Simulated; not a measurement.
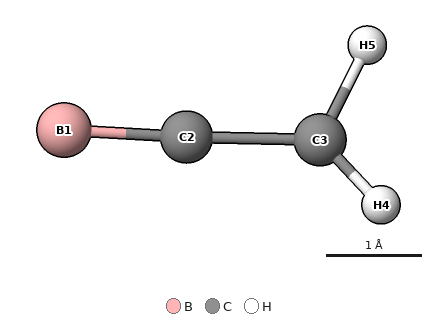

The structure as given in the input (ball-and-stick view, seen at a tilt; atoms are numbered from 1 in the order of the input). Bond lengths as drawn: B–C 1.29 Å, C–C 1.41 Å and C–H 0.97 to 1.19 Å.

## Molecular dynamics, with input and output: C$_{2}$H$_{2}$B (part 1 of 4)

System: C$_{2}$H$_{2}$B, multiplicity 2.
Method: UKS B3LYP/def2-SVP.

One setting was made poor on purpose. It belongs to a series of runs on one base structure; here: dynamics from the last frame of an earlier run. Figures and captions count atoms from 1; the log counts them from 0 in places.

Input file
```yaml
crystal:
  periodic: [false, false, false]
  atoms:
    - { symbol: B, position_ang: [-2.091927, -0.172247, -0.081454] }
    - { symbol: C, position_ang: [-0.803476, -0.092921, -0.052539] }
    - { symbol: C, position_ang: [0.595258, 0.030139, 0.040081] }
    - { symbol: H, position_ang: [1.312571, -0.613063, 0.142239] }
    - { symbol: H, position_ang: [0.97025, 1.14508, -0.104037] }
magnetization:
  spin_polarized: true
  initial_magnetization: 1
basis:
  gaussian: { orbitals: def2-SVP }
hamiltonian:
  xc: b3lyp
md:
  timestep: 0.5
  n_steps: 250
  ensemble: nvt_langevin
  temperature: 2000.0
  initial_velocities: maxwell_boltzmann
  seed: 609283
  friction: 0.5
```

Run on 1 thread of Intel Xeon (Granite Rapids), 32 GiB of memory available, shared host.

Command:
```bash
dft run input.yaml --threads 1 --pin off --max-ram 2048MiB --backend cpu --events-out ev --progress --plain --runs-dir out
```

What the program printed
```
Engine: dft, x86_64-unknown-linux-gnu
Functional definition: B3LYP
  parameter a0 = 0.2
  parameter ax = 0.72
  parameter ac = 0.81
  exchange = (1 - a0 - ax)*slater_x + ax*b88_x + a0*exact_x
  correlation = (1 - ac)*vwn_rpa_c + ac*lyp_c
606 factors; integrals over basis functions are off by at most 2.3e-4 eV
mean field evaluation 1: about -2768.9622 eV, gradient 3.2e1 eV
mean field evaluation 2: about -2761.4171 eV, gradient 4.6e1 eV
mean field evaluation 4: about -2774.4475 eV, gradient 4.0e0 eV
mean field evaluation 8: about -2774.5908 eV, gradient 2.1e-1 eV
mean field evaluation 16: about -2774.5923 eV, gradient 2.1e-3 eV
mean field evaluation 32: about -2774.5650 eV, gradient 8.1e-1 eV
mean field -2774.59233185 eV, -101.9643875092 hartree, gradient 1.7e-5 eV, S^2 0.768326; 6 other end points of the search recorded, 0 dependent functions left out
the calculation of the forces begins
reference -2774.59252113 eV, -101.9643944651 hartree; 10, 9 occupied and 42, 43 virtual orbitals, 606 factors
md step     0: t =     0.00 fs  T =  1600.0 K  F+E_penalty+E_count = -2774.59233185 eV  E_kin = 1.034080 eV  (89 SCF iters)
these checks for a lower state are left out or cut short: starts, cluster_reference, orbital_swaps, neighbouring_geometries, increment
606 factors; integrals over basis functions are off by at most 2.3e-4 eV
mean field -2774.72206813 eV, -101.9691552296 hartree, gradient 2.2e-5 eV, S^2 0.767503; 0 other end points of the search recorded, 0 dependent functions left out
the calculation of the forces begins
reference -2774.72225734 eV, -101.9691621830 hartree; 10, 9 occupied and 42, 43 virtual orbitals, 606 factors
md step     1: t =     0.50 fs  T =  1589.5 K  F+E_penalty+E_count = -2774.72206813 eV  E_kin = 1.027312 eV  (45 SCF iters)
[... from here on the SCF iterations and repeated set-up lines of each step are left out, up to the last step ...]
md step     2: t =     1.00 fs  T =  1736.9 K  F+E_penalty+E_count = -2774.83896734 eV  E_kin = 1.122557 eV  (43 SCF iters)
md step     3: t =     1.50 fs  T =  1773.0 K  F+E_penalty+E_count = -2774.96334922 eV  E_kin = 1.145866 eV  (45 SCF iters)
md step     4: t =     2.00 fs  T =  1618.0 K  F+E_penalty+E_count = -2775.03165768 eV  E_kin = 1.045743 eV  (43 SCF iters)
md step     5: t =     2.50 fs  T =  1849.4 K  F+E_penalty+E_count = -2775.03348470 eV  E_kin = 1.195246 eV  (42 SCF iters)
md step     6: t =     3.00 fs  T =  2499.7 K  F+E_penalty+E_count = -2775.00337533 eV  E_kin = 1.615537 eV  (45 SCF iters)
md step     7: t =     3.50 fs  T =  1411.2 K  F+E_penalty+E_count = -2774.93441406 eV  E_kin = 0.912076 eV  (44 SCF iters)
md step     8: t =     4.00 fs  T =  2448.0 K  F+E_penalty+E_count = -2774.90050171 eV  E_kin = 1.582118 eV  (45 SCF iters)
md step     9: t =     4.50 fs  T =  1906.7 K  F+E_penalty+E_count = -2774.93184858 eV  E_kin = 1.232277 eV  (44 SCF iters)
md step    10: t =     5.00 fs  T =  2327.6 K  F+E_penalty+E_count = -2775.01738230 eV  E_kin = 1.504305 eV  (47 SCF iters)
md step    11: t =     5.50 fs  T =  1689.4 K  F+E_penalty+E_count = -2775.07953287 eV  E_kin = 1.091857 eV  (45 SCF iters)
md step    12: t =     6.00 fs  T =  1486.7 K  F+E_penalty+E_count = -2775.02735433 eV  E_kin = 0.960846 eV  (44 SCF iters)
md step    13: t =     6.50 fs  T =  1613.2 K  F+E_penalty+E_count = -2774.91422479 eV  E_kin = 1.042580 eV  (44 SCF iters)
md step    14: t =     7.00 fs  T =  1778.9 K  F+E_penalty+E_count = -2774.82823774 eV  E_kin = 1.149692 eV  (44 SCF iters)
md step    15: t =     7.50 fs  T =  2214.7 K  F+E_penalty+E_count = -2774.70134579 eV  E_kin = 1.431375 eV  (47 SCF iters)
md step    16: t =     8.00 fs  T =  1740.4 K  F+E_penalty+E_count = -2774.63200704 eV  E_kin = 1.124849 eV  (47 SCF iters)
md step    17: t =     8.50 fs  T =  2576.5 K  F+E_penalty+E_count = -2774.70701493 eV  E_kin = 1.665184 eV  (46 SCF iters)
md step    18: t =     9.00 fs  T =  3164.8 K  F+E_penalty+E_count = -2774.86443445 eV  E_kin = 2.045394 eV  (44 SCF iters)
md step    19: t =     9.50 fs  T =  3012.9 K  F+E_penalty+E_count = -2774.96689246 eV  E_kin = 1.947263 eV  (45 SCF iters)
md step    20: t =    10.00 fs  T =  3149.9 K  F+E_penalty+E_count = -2775.01582218 eV  E_kin = 2.035808 eV  (48 SCF iters)
md step    21: t =    10.50 fs  T =  2509.5 K  F+E_penalty+E_count = -2775.05247789 eV  E_kin = 1.621896 eV  (47 SCF iters)
md step    22: t =    11.00 fs  T =  2216.4 K  F+E_penalty+E_count = -2775.08874274 eV  E_kin = 1.432471 eV  (44 SCF iters)
md step    23: t =    11.50 fs  T =  2224.4 K  F+E_penalty+E_count = -2775.11493911 eV  E_kin = 1.437617 eV  (46 SCF iters)
md step    24: t =    12.00 fs  T =  2524.1 K  F+E_penalty+E_count = -2775.13160361 eV  E_kin = 1.631345 eV  (79 SCF iters)
md step    25: t =    12.50 fs  T =  1885.3 K  F+E_penalty+E_count = -2775.12200728 eV  E_kin = 1.218443 eV  (49 SCF iters)
md step    26: t =    13.00 fs  T =  2558.4 K  F+E_penalty+E_count = -2775.04891852 eV  E_kin = 1.653477 eV  (85 SCF iters)
md step    27: t =    13.50 fs  T =  2033.5 K  F+E_penalty+E_count = -2774.90890897 eV  E_kin = 1.314224 eV  (71 SCF iters)
md step    28: t =    14.00 fs  T =  1531.3 K  F+E_penalty+E_count = -2774.79829966 eV  E_kin = 0.989653 eV  (119 SCF iters)
md step    29: t =    14.50 fs  T =  1738.4 K  F+E_penalty+E_count = -2774.81917386 eV  E_kin = 1.123556 eV  (205 SCF iters)
md step    30: t =    15.00 fs  T =  2191.7 K  F+E_penalty+E_count = -2774.86166824 eV  E_kin = 1.416474 eV  (108 SCF iters)
md step    31: t =    15.50 fs  T =  1751.9 K  F+E_penalty+E_count = -2774.86467485 eV  E_kin = 1.132230 eV  (185 SCF iters)
md step    32: t =    16.00 fs  T =  2244.9 K  F+E_penalty+E_count = -2774.89464017 eV  E_kin = 1.450886 eV  (265 SCF iters)
md step    33: t =    16.50 fs  T =  2417.7 K  F+E_penalty+E_count = -2774.93225286 eV  E_kin = 1.562576 eV  (95 SCF iters)
md step    34: t =    17.00 fs  T =  1569.7 K  F+E_penalty+E_count = -2774.95146051 eV  E_kin = 1.014472 eV  (64 SCF iters)
md step    35: t =    17.50 fs  T =  1697.7 K  F+E_penalty+E_count = -2774.97427324 eV  E_kin = 1.097226 eV  (68 SCF iters)
md step    36: t =    18.00 fs  T =  1617.5 K  F+E_penalty+E_count = -2774.99295504 eV  E_kin = 1.045404 eV  (70 SCF iters)
md step    37: t =    18.50 fs  T =  2256.9 K  F+E_penalty+E_count = -2774.99576650 eV  E_kin = 1.458651 eV  (60 SCF iters)
md step    38: t =    19.00 fs  T =  2596.6 K  F+E_penalty+E_count = -2774.97514008 eV  E_kin = 1.678157 eV  (67 SCF iters)
md step    39: t =    19.50 fs  T =  2443.6 K  F+E_penalty+E_count = -2774.93367617 eV  E_kin = 1.579323 eV  (148 SCF iters)
md step    40: t =    20.00 fs  T =  2901.0 K  F+E_penalty+E_count = -2774.88147128 eV  E_kin = 1.874924 eV  (116 SCF iters)
md step    41: t =    20.50 fs  T =  2905.2 K  F+E_penalty+E_count = -2774.85685061 eV  E_kin = 1.877641 eV  (113 SCF iters)
md step    42: t =    21.00 fs  T =  3273.8 K  F+E_penalty+E_count = -2774.83290462 eV  E_kin = 2.115864 eV  (67 SCF iters)
md step    43: t =    21.50 fs  T =  3232.0 K  F+E_penalty+E_count = -2774.72828404 eV  E_kin = 2.088861 eV  (67 SCF iters)
md step    44: t =    22.00 fs  T =  1793.3 K  F+E_penalty+E_count = -2774.58720709 eV  E_kin = 1.158993 eV  (112 SCF iters)
md step    45: t =    22.50 fs  T =  1794.1 K  F+E_penalty+E_count = -2774.53876792 eV  E_kin = 1.159530 eV  (121 SCF iters)
md step    46: t =    23.00 fs  T =  1423.7 K  F+E_penalty+E_count = -2774.54142259 eV  E_kin = 0.920138 eV  (116 SCF iters)
md step    47: t =    23.50 fs  T =  1583.2 K  F+E_penalty+E_count = -2774.56033471 eV  E_kin = 1.023206 eV  (190 SCF iters)
md step    48: t =    24.00 fs  T =  2093.3 K  F+E_penalty+E_count = -2774.55203175 eV  E_kin = 1.352872 eV  (56 SCF iters)
md step    49: t =    24.50 fs  T =  1975.6 K  F+E_penalty+E_count = -2774.53804804 eV  E_kin = 1.276831 eV  (51 SCF iters)
md step    50: t =    25.00 fs  T =  1889.3 K  F+E_penalty+E_count = -2774.55691424 eV  E_kin = 1.221062 eV  (71 SCF iters)
md step    51: t =    25.50 fs  T =  2202.5 K  F+E_penalty+E_count = -2774.59142188 eV  E_kin = 1.423495 eV  (56 SCF iters)
md step    52: t =    26.00 fs  T =  1579.5 K  F+E_penalty+E_count = -2774.58589620 eV  E_kin = 1.020825 eV  (102 SCF iters)
md step    53: t =    26.50 fs  T =  2785.1 K  F+E_penalty+E_count = -2774.54612278 eV  E_kin = 1.800027 eV  (58 SCF iters)
md step    54: t =    27.00 fs  T =  1778.1 K  F+E_penalty+E_count = -2774.54131527 eV  E_kin = 1.149156 eV  (54 SCF iters)
md step    55: t =    27.50 fs  T =  3124.1 K  F+E_penalty+E_count = -2774.56089384 eV  E_kin = 2.019077 eV  (57 SCF iters)
md step    56: t =    28.00 fs  T =  2031.6 K  F+E_penalty+E_count = -2774.53337911 eV  E_kin = 1.313024 eV  (115 SCF iters)
md step    57: t =    28.50 fs  T =  1873.0 K  F+E_penalty+E_count = -2774.49011643 eV  E_kin = 1.210531 eV  (67 SCF iters)
md step    58: t =    29.00 fs  T =  1416.9 K  F+E_penalty+E_count = -2774.46832718 eV  E_kin = 0.915735 eV  (55 SCF iters)
md step    59: t =    29.50 fs  T =  1267.4 K  F+E_penalty+E_count = -2774.47976347 eV  E_kin = 0.819116 eV  (56 SCF iters)
md step    60: t =    30.00 fs  T =   581.6 K  F+E_penalty+E_count = -2774.50156460 eV  E_kin = 0.375894 eV  (56 SCF iters)
md step    61: t =    30.50 fs  T =  1238.7 K  F+E_penalty+E_count = -2774.52751188 eV  E_kin = 0.800574 eV  (56 SCF iters)
md step    62: t =    31.00 fs  T =  1687.3 K  F+E_penalty+E_count = -2774.55172999 eV  E_kin = 1.090530 eV  (57 SCF iters)
md step    63: t =    31.50 fs  T =  1335.0 K  F+E_penalty+E_count = -2774.53748905 eV  E_kin = 0.862839 eV  (56 SCF iters)
md step    64: t =    32.00 fs  T =  1912.2 K  F+E_penalty+E_count = -2774.48726797 eV  E_kin = 1.235848 eV  (58 SCF iters)
md step    65: t =    32.50 fs  T =  1854.3 K  F+E_penalty+E_count = -2774.41968408 eV  E_kin = 1.198434 eV  (60 SCF iters)
md step    66: t =    33.00 fs  T =  1279.6 K  F+E_penalty+E_count = -2774.37298192 eV  E_kin = 0.826977 eV  (58 SCF iters)
md step    67: t =    33.50 fs  T =  1728.1 K  F+E_penalty+E_count = -2774.33283445 eV  E_kin = 1.116877 eV  (58 SCF iters)
md step    68: t =    34.00 fs  T =  2028.5 K  F+E_penalty+E_count = -2774.34338223 eV  E_kin = 1.311020 eV  (54 SCF iters)
md step    69: t =    34.50 fs  T =  2429.6 K  F+E_penalty+E_count = -2774.44019750 eV  E_kin = 1.570244 eV  (68 SCF iters)
md step    70: t =    35.00 fs  T =  1548.8 K  F+E_penalty+E_count = -2774.53461144 eV  E_kin = 1.000968 eV  (55 SCF iters)
md step    71: t =    35.50 fs  T =  1345.9 K  F+E_penalty+E_count = -2774.58450443 eV  E_kin = 0.869839 eV  (53 SCF iters)
md step    72: t =    36.00 fs  T =   906.8 K  F+E_penalty+E_count = -2774.57228399 eV  E_kin = 0.586080 eV  (54 SCF iters)
md step    73: t =    36.50 fs  T =  1328.2 K  F+E_penalty+E_count = -2774.54687344 eV  E_kin = 0.858407 eV  (66 SCF iters)
md step    74: t =    37.00 fs  T =   998.4 K  F+E_penalty+E_count = -2774.55519026 eV  E_kin = 0.645241 eV  (61 SCF iters)
md step    75: t =    37.50 fs  T =  1576.5 K  F+E_penalty+E_count = -2774.57457510 eV  E_kin = 1.018921 eV  (68 SCF iters)
md step    76: t =    38.00 fs  T =  2336.2 K  F+E_penalty+E_count = -2774.55957702 eV  E_kin = 1.509893 eV  (113 SCF iters)
md step    77: t =    38.50 fs  T =  1758.2 K  F+E_penalty+E_count = -2774.48410410 eV  E_kin = 1.136296 eV  (70 SCF iters)
md step    78: t =    39.00 fs  T =  2129.7 K  F+E_penalty+E_count = -2774.37058794 eV  E_kin = 1.376439 eV  (111 SCF iters)
md step    79: t =    39.50 fs  T =  3176.5 K  F+E_penalty+E_count = -2774.30175104 eV  E_kin = 2.052968 eV  (94 SCF iters)
md step    80: t =    40.00 fs  T =  3059.0 K  F+E_penalty+E_count = -2774.23487585 eV  E_kin = 1.977034 eV  (113 SCF iters)
md step    81: t =    40.50 fs  T =  3468.6 K  F+E_penalty+E_count = -2774.13670048 eV  E_kin = 2.241762 eV  (110 SCF iters)
md step    82: t =    41.00 fs  T =  2996.9 K  F+E_penalty+E_count = -2774.11808082 eV  E_kin = 1.936889 eV  (67 SCF iters)
md step    83: t =    41.50 fs  T =  2229.0 K  F+E_penalty+E_count = -2774.15319205 eV  E_kin = 1.440579 eV  (66 SCF iters)
md step    84: t =    42.00 fs  T =  2273.7 K  F+E_penalty+E_count = -2774.15758185 eV  E_kin = 1.469513 eV  (61 SCF iters)
md step    85: t =    42.50 fs  T =  2511.0 K  F+E_penalty+E_count = -2774.12121143 eV  E_kin = 1.622889 eV  (62 SCF iters)
md step    86: t =    43.00 fs  T =  1747.9 K  F+E_penalty+E_count = -2774.08025379 eV  E_kin = 1.129689 eV  (60 SCF iters)
md step    87: t =    43.50 fs  T =  1736.0 K  F+E_penalty+E_count = -2774.05141889 eV  E_kin = 1.121983 eV  (62 SCF iters)
md step    88: t =    44.00 fs  T =  1581.2 K  F+E_penalty+E_count = -2774.03898918 eV  E_kin = 1.021901 eV  (55 SCF iters)
md step    89: t =    44.50 fs  T =  1552.7 K  F+E_penalty+E_count = -2774.04210986 eV  E_kin = 1.003542 eV  (67 SCF iters)
md step    90: t =    45.00 fs  T =  1242.7 K  F+E_penalty+E_count = -2774.03420551 eV  E_kin = 0.803148 eV  (65 SCF iters)
md step    91: t =    45.50 fs  T =  1539.1 K  F+E_penalty+E_count = -2774.03615240 eV  E_kin = 0.994709 eV  (68 SCF iters)
md step    92: t =    46.00 fs  T =  2051.1 K  F+E_penalty+E_count = -2774.04208039 eV  E_kin = 1.325644 eV  (65 SCF iters)
md step    93: t =    46.50 fs  T =  2575.1 K  F+E_penalty+E_count = -2773.99247894 eV  E_kin = 1.664290 eV  (64 SCF iters)
md step    94: t =    47.00 fs  T =  1975.3 K  F+E_penalty+E_count = -2773.89261545 eV  E_kin = 1.276669 eV  (67 SCF iters)
md step    95: t =    47.50 fs  T =  1677.6 K  F+E_penalty+E_count = -2773.83857793 eV  E_kin = 1.084239 eV  (53 SCF iters)
md step    96: t =    48.00 fs  T =  1886.2 K  F+E_penalty+E_count = -2773.82095547 eV  E_kin = 1.219043 eV  (68 SCF iters)
md step    97: t =    48.50 fs  T =  2448.8 K  F+E_penalty+E_count = -2773.76683892 eV  E_kin = 1.582673 eV  (60 SCF iters)
md step    98: t =    49.00 fs  T =  2351.8 K  F+E_penalty+E_count = -2773.68479158 eV  E_kin = 1.519983 eV  (53 SCF iters)
md step    99: t =    49.50 fs  T =  1771.9 K  F+E_penalty+E_count = -2773.62795087 eV  E_kin = 1.145149 eV  (63 SCF iters)
md step   100: t =    50.00 fs  T =  2009.3 K  F+E_penalty+E_count = -2773.57572075 eV  E_kin = 1.298619 eV  (63 SCF iters)
md step   101: t =    50.50 fs  T =  2058.3 K  F+E_penalty+E_count = -2773.52413560 eV  E_kin = 1.330279 eV  (64 SCF iters)
md step   102: t =    51.00 fs  T =  1145.8 K  F+E_penalty+E_count = -2773.50000849 eV  E_kin = 0.740510 eV  (59 SCF iters)
md step   103: t =    51.50 fs  T =  1196.4 K  F+E_penalty+E_count = -2773.54194829 eV  E_kin = 0.773248 eV  (67 SCF iters)
md step   104: t =    52.00 fs  T =  1737.4 K  F+E_penalty+E_count = -2773.62618417 eV  E_kin = 1.122890 eV  (58 SCF iters)
md step   105: t =    52.50 fs  T =  1857.2 K  F+E_penalty+E_count = -2773.71759427 eV  E_kin = 1.200307 eV  (58 SCF iters)
md step   106: t =    53.00 fs  T =  1618.5 K  F+E_penalty+E_count = -2773.83172994 eV  E_kin = 1.046020 eV  (65 SCF iters)
md step   107: t =    53.50 fs  T =  3063.0 K  F+E_penalty+E_count = -2773.95800474 eV  E_kin = 1.979630 eV  (65 SCF iters)
md step   108: t =    54.00 fs  T =  3128.1 K  F+E_penalty+E_count = -2774.06584569 eV  E_kin = 2.021660 eV  (101 SCF iters)
md step   109: t =    54.50 fs  T =  3442.1 K  F+E_penalty+E_count = -2774.18930996 eV  E_kin = 2.224604 eV  (68 SCF iters)
md step   110: t =    55.00 fs  T =  2628.7 K  F+E_penalty+E_count = -2774.33986199 eV  E_kin = 1.698914 eV  (68 SCF iters)
md step   111: t =    55.50 fs  T =  3126.1 K  F+E_penalty+E_count = -2774.47183391 eV  E_kin = 2.020395 eV  (68 SCF iters)
md step   112: t =    56.00 fs  T =  1970.3 K  F+E_penalty+E_count = -2774.56104198 eV  E_kin = 1.273424 eV  (70 SCF iters)
md step   113: t =    56.50 fs  T =  2124.1 K  F+E_penalty+E_count = -2774.61266244 eV  E_kin = 1.372803 eV  (107 SCF iters)
md step   114: t =    57.00 fs  T =  1875.2 K  F+E_penalty+E_count = -2774.64734960 eV  E_kin = 1.211926 eV  (107 SCF iters)
md step   115: t =    57.50 fs  T =  2063.9 K  F+E_penalty+E_count = -2774.65227643 eV  E_kin = 1.333879 eV  (66 SCF iters)
md step   116: t =    58.00 fs  T =  1793.7 K  F+E_penalty+E_count = -2774.62111440 eV  E_kin = 1.159246 eV  (64 SCF iters)
md step   117: t =    58.50 fs  T =   958.2 K  F+E_penalty+E_count = -2774.60970703 eV  E_kin = 0.619276 eV  (67 SCF iters)
md step   118: t =    59.00 fs  T =  1346.2 K  F+E_penalty+E_count = -2774.63692077 eV  E_kin = 0.870074 eV  (62 SCF iters)
md step   119: t =    59.50 fs  T =  1766.8 K  F+E_penalty+E_count = -2774.68589071 eV  E_kin = 1.141871 eV  (64 SCF iters)
md step   120: t =    60.00 fs  T =  1823.0 K  F+E_penalty+E_count = -2774.69911794 eV  E_kin = 1.178201 eV  (66 SCF iters)
md step   121: t =    60.50 fs  T =  2386.2 K  F+E_penalty+E_count = -2774.68419889 eV  E_kin = 1.542207 eV  (64 SCF iters)
md step   122: t =    61.00 fs  T =  3350.2 K  F+E_penalty+E_count = -2774.65310647 eV  E_kin = 2.165263 eV  (65 SCF iters)
md step   123: t =    61.50 fs  T =  3124.8 K  F+E_penalty+E_count = -2774.58748142 eV  E_kin = 2.019561 eV  (65 SCF iters)
md step   124: t =    62.00 fs  T =  3298.5 K  F+E_penalty+E_count = -2774.55228787 eV  E_kin = 2.131851 eV  (61 SCF iters)
md step   125: t =    62.50 fs  T =  2708.1 K  F+E_penalty+E_count = -2774.55670108 eV  E_kin = 1.750252 eV  (63 SCF iters)
md step   126: t =    63.00 fs  T =  2625.9 K  F+E_penalty+E_count = -2774.56636490 eV  E_kin = 1.697095 eV  (62 SCF iters)
md step   127: t =    63.50 fs  T =  1941.5 K  F+E_penalty+E_count = -2774.58661344 eV  E_kin = 1.254812 eV  (64 SCF iters)
md step   128: t =    64.00 fs  T =  1379.6 K  F+E_penalty+E_count = -2774.61539026 eV  E_kin = 0.891654 eV  (60 SCF iters)
md step   129: t =    64.50 fs  T =  1649.3 K  F+E_penalty+E_count = -2774.66278151 eV  E_kin = 1.065959 eV  (61 SCF iters)
md step   130: t =    65.00 fs  T =  2782.6 K  F+E_penalty+E_count = -2774.75468470 eV  E_kin = 1.798371 eV  (59 SCF iters)
md step   131: t =    65.50 fs  T =  2485.1 K  F+E_penalty+E_count = -2774.83637391 eV  E_kin = 1.606122 eV  (51 SCF iters)
md step   132: t =    66.00 fs  T =  3232.0 K  F+E_penalty+E_count = -2774.90358735 eV  E_kin = 2.088838 eV  (50 SCF iters)
md step   133: t =    66.50 fs  T =  3195.7 K  F+E_penalty+E_count = -2774.93919338 eV  E_kin = 2.065395 eV  (52 SCF iters)
```

Timing: the B3LYP/def2-SVP dynamics run behind this (5 atoms in its input) took 5.2 min of wall time on one thread of Intel Xeon 6975P-C (Granite Rapids). The machine was shared, and the program was a development build.
